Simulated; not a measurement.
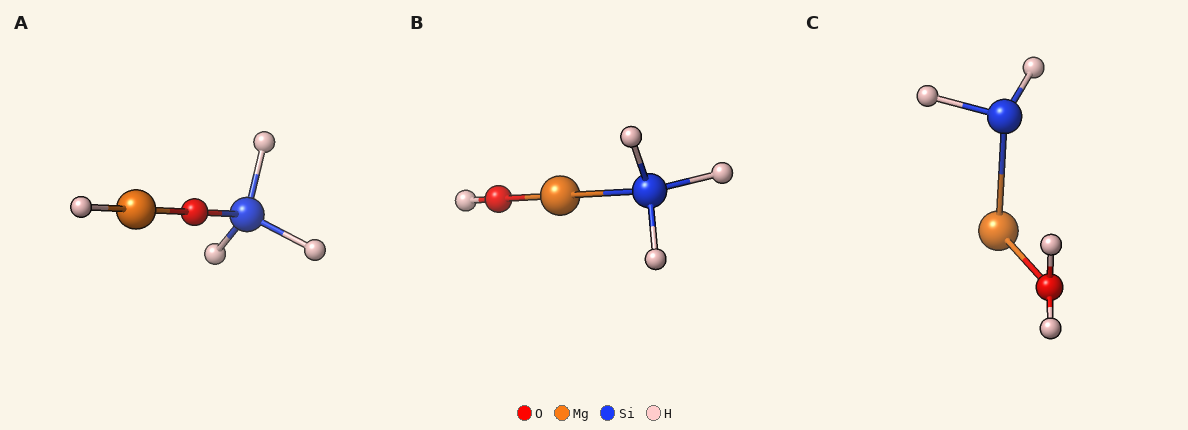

3 stationary structures of one formula. Geometries: PBE0-D4/def2-TZVP. Electronic energies: RHF-CCSD(T) (frozen core)/def2-TZVPP, without zero-point energy. No frequency run is at hand to confirm each as a minimum. Each is one conformer, not always the lowest.

Which structure is the most stable?

A is lowest (C3v); B lies 22.4 kcal/mol above it, C lies 71.5 kcal/mol above it.

Time and hardware: 3 timed runs behind this (CCSD(T)/def2-TZVPP; inputs of 7 atoms) needed 28 to 31 s of wall time each, on 2 threads of Arm Neoverse V1. The hosts were shared, and the program was a development build.
